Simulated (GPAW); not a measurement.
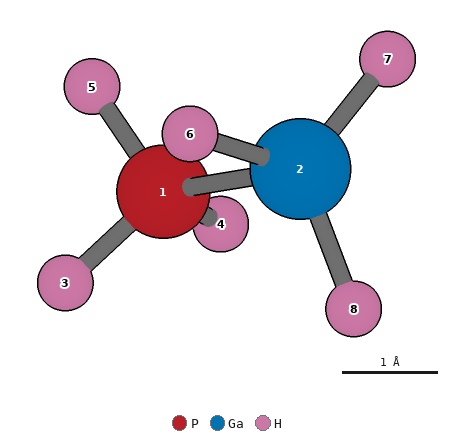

**Figure 1.** The structure as given in the input (ball-and-stick view, seen at a tilt; atoms are numbered from 1 in the order of the input). Sticks mark near contacts. Bond lengths as drawn: Ga–H 1.58 Å, Ga–P 2.52 Å and H–P 1.41 Å.

# Atomisation calculation of GaPH$_{6}$

The run: atomisation calculation of GaPH$_{6}$, SMILES [PH3+][GaH3-]. Method and program: revPBE/plane waves, RKS, scalar-relativistic datasets (GPAW 26.7.0).

The geometry comes from this level: PBE0-D4/def2-TZVP.

## Input file (run.py)
```python
from ase import Atoms
from gpaw import GPAW, PW

molecule = Atoms(["P", "Ga", "H", "H", "H", "H", "H", "H"],
    positions=[[ -0.528400,   0.017100,  -0.933000],
               [  0.741900,  -0.040500,   1.245000],
               [ -1.936300,   0.093600,  -0.905600],
               [ -0.402500,  -1.061200,  -1.833000],
               [ -0.287000,   1.067800,  -1.842000],
               [  0.233500,   1.347500,   1.792500],
               [  2.184400,  -0.121500,   0.614700],
               [  0.086600,  -1.360000,   1.805700]])
molecule.center(vacuum=4.5)

gpaw_calc = GPAW(mode=PW(400), maxiter=100, symmetry="off", xc="revPBE", txt="-")
molecule.calc = gpaw_calc

e = molecule.get_potential_energy()
e_mol = {"revPBE": e}

e_atom = {}
for symbol in sorted(set(molecule.symbols)):
    atom = Atoms(symbol, cell=molecule.cell, pbc=molecule.pbc)
    atom.center()
    atom.calc = GPAW(mode={"name": "pw", "ecut": 400},
                     xc="revPBE",
                     maxiter=150,
                     symmetry="off",
                     hund=True,
                     txt=f'{symbol}_atom.txt')
    e = atom.get_potential_energy()
    e_atom[symbol] = {"revPBE": e}

atomisation = {xc: sum(e_atom[x][xc] for x in molecule.symbols) - e_mol[xc] for xc in e_mol}
for xc, de in atomisation.items():
    print(f'{xc:32} {de:9.3f} eV')
```

Run on 1 thread of AMD EPYC (Zen 3), 189 GiB of memory available, shared host.

Launch command:
```bash
python run.py > run.log
```

## What the program printed
```
__  _  _
 | _ |_)|_||  |
 |__||  | ||/\| - 26.7.0

units:  Angstrom and eV
cores:  1
OpenMP: False

Versions:
  Python: 3.12.14
  ASE:    3.29.0
  Numpy:  2.5.5
  Scipy:  1.18.1
  Libxc:  7.0.0

Input parameters:
  mode=PW(ecut=400.0),
  maxiter=100,
  symmetry=Symmetry(point_group=False, time_reversal=False),
  xc=XC(name='revPBE')

Diagonalizing LCAO Hamiltonian
Converting LCAO to pw mode
        .-------------------------------.
       /|                               |
      / |                               |
     /  |                               |
    /   |                               |
   /    |                               |
  /     |                               |
 *      |                               |
 |      |             H                 |
 |      |                               |
 |      |           H Ga                |
 |      |                H              |
 |      |                               |
 |      |       H  PH                   |
 |      |          H                    |
 |      |                               |
 |      .-------------------------------.
 |     /                               /
 |    /                               /
 |   /                               /
 |  /                               /
 | /                               /
 |/                               /
 *-------------------------------*

Atoms  # Å, Bohr magnetons
|   | symbol |        x |        y |        z |    initial magnetic moments |
|---|--------|----------|----------|----------|-----------------------------|
| 0 |      P | 5.907900 | 5.877100 | 5.409000 | ( 0.0000,  0.0000,  0.0000) |
| 1 |     Ga | 7.178200 | 5.819500 | 7.587000 | ( 0.0000,  0.0000,  0.0000) |
| 2 |      H | 4.500000 | 5.953600 | 5.436400 | ( 0.0000,  0.0000,  0.0000) |
| 3 |      H | 6.033800 | 4.798800 | 4.509000 | ( 0.0000,  0.0000,  0.0000) |
| 4 |      H | 6.149300 | 6.927800 | 4.500000 | ( 0.0000,  0.0000,  0.0000) |
| 5 |      H | 6.669800 | 7.207500 | 8.134500 | ( 0.0000,  0.0000,  0.0000) |
| 6 |      H | 8.620700 | 5.738500 | 6.956700 | ( 0.0000,  0.0000,  0.0000) |
| 7 |      H | 6.522900 | 4.500000 | 8.147700 | ( 0.0000,  0.0000,  0.0000) |

Unit cell  # Å
| periodic |         x |         y |         z |   lengths |    angles |
|----------|-----------|-----------|-----------|-----------|-----------|
|       no | 13.120700 |  0.000000 |  0.000000 | 13.120700 | 90.000000 |
|       no |  0.000000 | 11.707500 |  0.000000 | 11.707500 | 90.000000 |
|       no |  0.000000 |  0.000000 | 12.647700 | 12.647700 | 90.000000 |

Number of symmetries: 1
Symmetry operations  # r_c * U_cc + t_c -> r_c
|   | kind |            matrix            |
|---|------|------------------------------|
| 0 |  E   |  1, 0, 0,  0, 1, 0,  0, 0, 1 |

BZ-sampling:
  Number of BZ points: 1
  Number of IBZ points: 1

  Monkhorst-Pack size: [1, 1, 1]
  Monkhorst-Pack shift: [0, 0, 0]

K-points  # in reciprocal-cell coordinates
|   |                                coordinates |     weight |
|---|--------------------------------------------|------------|
| 0 | (  0.00000000,   0.00000000,   0.00000000) | 1.00000000 |

Plane wave coefficients: 17655
Cutoff: 400.0 eV

Spin-components: 1 (collinear spins)
Bands:           13
Projectors:      28
Spin-degeneracy: 2
Datatype:        float64

  Storage: CPU
  Wave functions: 3_672_240 bytes (3_672_240 per core)
  Projectors: 8_474_400 bytes (8_474_400 per core)

Parallelization:
  kpt:    1
  domain: 1
  band:   1

Density:
  Valence electrons: 14.0
  Components: 1
  Grid points: [63 56 60]
  Charge: 0.0  # |e|

Potential:
  Grid points: [63 56 60]

species:
  P:
    name:    Phosphorus
    Z:       15.0
    valence: 5
    core:    10
    charge:  0.0  # [|e|]
    file:    P.revPBE.gz
    compensation charges:
      type: gauss
      rc: 0.30  # [Å]
      lmax: 2
    cutoffs:
      filter: 1.69  # [Å]
      core: 1.81  # [Å]
    projectors
    | kind |    occ | energy [eV] | rcut [Å] |
    |------|--------|-------------|----------|
    |   3s |  2.000 |     -13.940 |    0.953 |
    |   3p |  3.000 |      -5.481 |    0.953 |
    |    s |        |      13.271 |    0.953 |
    |    p |        |      21.731 |    0.953 |
    |    d |        |       0.000 |    0.953 |

    Using partial waves for P as LCAO basis

  Ga:
    name:    Gallium
    Z:       31.0
    valence: 3
    core:    28
    charge:  0.0  # [|e|]
    file:    Ga.revPBE.gz
    compensation charges:
      type: gauss
      rc: 0.37  # [Å]
      lmax: 2
    cutoffs:
      filter: 2.06  # [Å]
      core: 4.17  # [Å]
    projectors
    | kind |    occ | energy [eV] | rcut [Å] |
    |------|--------|-------------|----------|
    |   4s |  2.000 |      -8.879 |    1.164 |
    |   4p |  1.000 |      -2.530 |    1.164 |
    |    s |        |      18.332 |    1.164 |
    |    p |        |      24.682 |    1.164 |
    |    d |        |       0.000 |    1.164 |

    Using partial waves for Ga as LCAO basis

  H:
    name:    Hydrogen
    Z:       1.0
    valence: 1
    core:    0
    charge:  0.0  # [|e|]
    file:    H.revPBE.gz
    compensation charges:
      type: gauss
      rc: 0.15  # [Å]
      lmax: 2
    cutoffs:
      filter: 0.85  # [Å]
      core: 0.53  # [Å]
    projectors
    | kind |    occ | energy [eV] | rcut [Å] |
    |------|--------|-------------|----------|
    |   1s |  1.000 |      -6.547 |    0.476 |
    |    s |        |      20.664 |    0.476 |
    |    p |        |       0.000 |    0.476 |

    Using partial waves for H as LCAO basis

Reference energy: -62270.381789  # eV

eigensolver:
  PPCG
  Converge bands: occupied
  niter=2

density mixing:
  MSR1-Mixer
  Pratt-step length: 0.05
  Maximum mixing coefficient: 0.75
  Old densities: 10
  SVD Regularization: 0.005
  Good broyden scale: 1.0
  Trust region scale: 1.0
  Backstep threshold: 4.0
  History deletion threshold: 6.0
  Fourier metric: weight=20.0, sigma=0.015

occupation numbers:
  # Zero width

poisson solver:
  ecut: 3200.0  # eV

xc functional:
  name: revPBE with 2 nearest neighbor stencil

Initialization done in: 5.455 s

convergence criteria:
- Maximum [total energy] change in last 3 cyles: 0.0005 eV / valence electron
- Maximum integral of absolute [dens]ity change: 0.0001 electrons / valence electron
- Maximum integral of absolute [eigenst]ate change: 4e-08 eV^2 / valence electron
maximum number of iterations: 100

SCF iterations
|iter     |     time |      energy | eigst |  dens |
|---------|----------|-------------|-------|-------|
|iter:   1| 00:00:06 |  -28.514008 | +0.47 |       |
|iter:   2| 00:00:09 |  -28.357391 | -1.23 | -0.57 |
|iter:   3| 00:00:11 |  -26.812962 | -1.18 | -0.60 |
|iter:   4| 00:00:14 |  -26.816870 | -2.42 | -1.28 |
|iter:   5| 00:00:16 |  -26.823676 | -3.52 | -1.71 |
|iter:   6| 00:00:19 |  -26.824553 | -4.33 | -2.22 |
|iter:   7| 00:00:22 |  -26.824580c| -5.36 | -3.01 |
|iter:   8| 00:00:24 |  -26.824582c| -6.33 | -3.60 |
|iter:   9| 00:00:27 |  -26.824582c| -7.09 | -4.19c|
|iter:  10| 00:00:29 |  -26.824582c| -7.57c| -4.83c|

Converged in 10 steps
SCF loop duration: 23.322 s (2.332 s/step)
Energy contributions relative to reference atoms: (reference = -62270.381789)

Energy contributions:
  Kinetic:          42.670470
  Coulomb:         -44.737332
  Zero:             -0.001951
  External:          0.000000
  Xc:              -24.755769
  Entropy:           0.000000
  Spinorbit:         0.000000
  ----------------------------
  Free energy:     -26.824582
  Extrapolated:    -26.824582

dipole moment: (-0.397907, 0.018110, -0.682859)  # |e|*Ang

Fermi level: -3.701
Eigenvalues  # (at kpt = [0.000, 0.000, 0.000])
| band index |      eig [eV] | occ [0-2] |
|------------|---------------|-----------|
|          0 |       -16.990 |     2.000 |
|          1 |       -10.860 |     2.000 |
|          2 |       -10.422 |     2.000 |
|          3 |       -10.421 |     2.000 |
|          4 |        -7.373 |     2.000 |
|          5 |        -6.433 |     2.000 |
|          6 |        -6.432 |     2.000 |
|          7 |        -0.970 |     0.000 |
|          8 |        -0.739 |     0.000 |
|          9 |        -0.737 |     0.000 |
|         10 |        -0.346 |     0.000 |
|         11 |         0.256 |     0.000 |
|         12 |         0.549 |     0.000 |

Gap: 5.462 eV
Transition (v -> c):
  (s=0, k=0, n=6, [0.00, 0.00, 0.00]) -> (s=0, k=0, n=7, [0.00, 0.00, 0.00])
No difference between direct/indirect transitions
vacuum-level: 0.262  # V
revPBE                              18.244 eV
```

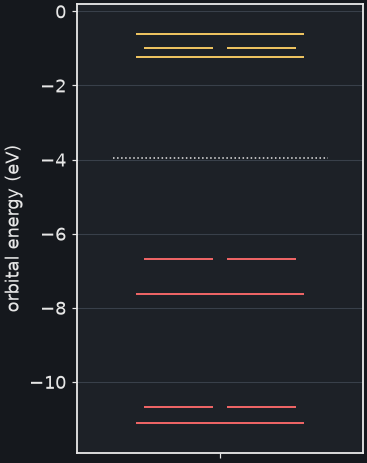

**Figure 2.** Orbital energies near the frontier; the dotted line parts filled from empty levels, and levels within 0.02 eV of each other stand side by side. Highest filled −6.69 eV, lowest empty −1.23 eV, 5.46 eV apart.

## Results in brief

```tsv
quantity	value
outcome	converged
energy relative to the program's reference atoms	−26.8246 eV
atomisation energy	18.244 eV
HOMO	−6.69 eV
LUMO	−1.23 eV
dipole moment	3.80 D
wall time	100 s
peak memory	1.4 GiB
```
